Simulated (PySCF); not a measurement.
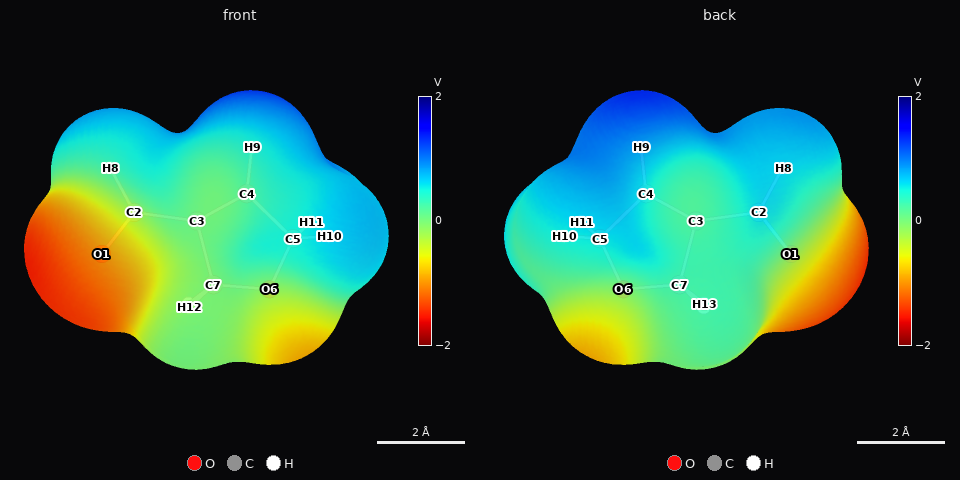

Figure. C$_{5}$H$_{6}$O$_{2}$ (SMILES O=CC1=CCOC1). The electrostatic potential painted on the density surface at 0.001 e/bohr³, seen from the front and from behind; the colour scale runs from red (negative) to blue (positive).

Geometry: GFN2-xTB, normal-mode sample at 1000 K.

Method: PBE0/def2-SVPD, SCF density, gas phase in PySCF 2.14.0.

```xyz
13

O     2.6926    0.6611   -0.6724
C     2.0622   -0.3381   -0.1296
C     0.5682   -0.3605   -0.0003
C    -0.4145   -0.8397    0.7434
C    -1.6356   -0.0341    0.4292
O    -1.3449    0.8545   -0.4685
C    -0.0784    0.7754   -0.7912
H     2.7405   -1.2630    0.2034
H    -0.3672   -1.7936    1.3123
H    -2.2061    0.4715    1.2914
H    -2.2210   -1.0048    0.0948
H     0.5610    1.7115   -0.7227
H     0.1720    0.5549   -1.8166
```

> Describe the electrostatic potential map.

The most negative region (about −1.5 V) lies over O1, the most positive (about +1.3 V) over H9. O1 is the likeliest acceptor of a hydrogen bond.

Cost: the TDDFT PBE0/def2-SVPD run behind this (13 atoms in its input) took 48 s of wall time on one thread of Arm Neoverse N1, with a peak memory of 0.79 GiB. The host was shared, so the time is rough.
